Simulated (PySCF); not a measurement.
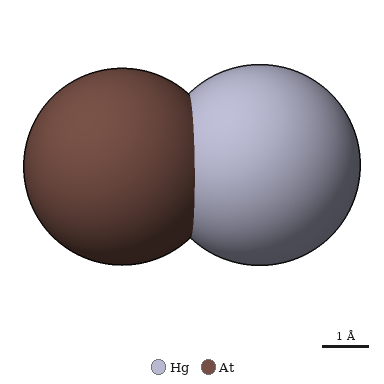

A diatomic species, drawn at its HF/def2-SVP (UHF) bond length. Charge 0, doublet. Singly occupied orbitals: σ↑. Program: PySCF 2.14.0; Hg def2-SVP with ECP60, At def2-SVP with ECP60; scalar-relativistic core potentials.

Give the equilibrium distance, the harmonic wavenumber and the dissociation energy to ground-configuration atoms with HF/def2-SVP (UHF); MP2/def2-SVP (UHF); PBE/def2-SVP (UKS).

The species is HgAt.

```
             level  r_e (Å)  ω_e (cm⁻¹)  D_e (eV)
 HF/def2-SVP (UHF)    3.011          65      0.04
MP2/def2-SVP (UHF)    3.068          50      0.16
PBE/def2-SVP (UKS)    2.977          86      0.49
```
